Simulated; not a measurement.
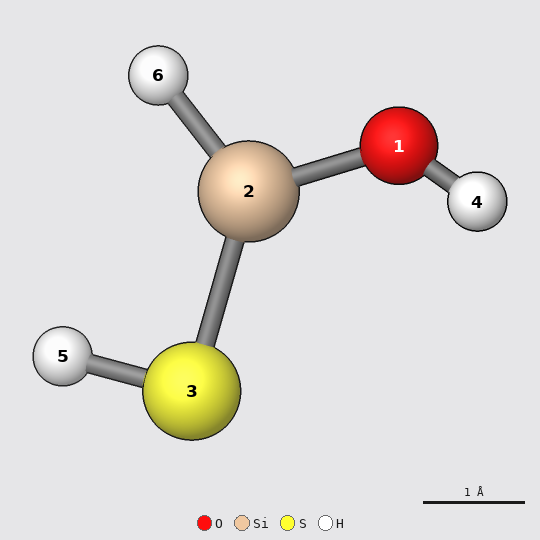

The atoms are numbered. Charge +1, singlet. The geometry was computed by an optimisation with PBE-D4/def2-SVP. No frequency run is at hand to confirm it as a minimum.

Estimate the angles Si2–O1–H4, O1–Si2–S3, O1–Si2–H6, S3–Si2–H6, Si2–S3–H5.

| angle | degrees |
| --- | --- |
| Si2–O1–H4 | 129.1 |
| O1–Si2–S3 | 122.6 |
| O1–Si2–H6 | 112.6 |
| S3–Si2–H6 | 124.7 |
| Si2–S3–H5 | 91.6 |

Timing: the run behind this (6 atoms in its input) took 19 s of wall time on 2 threads of Arm Neoverse V1. The host was shared, and the program was a development build.
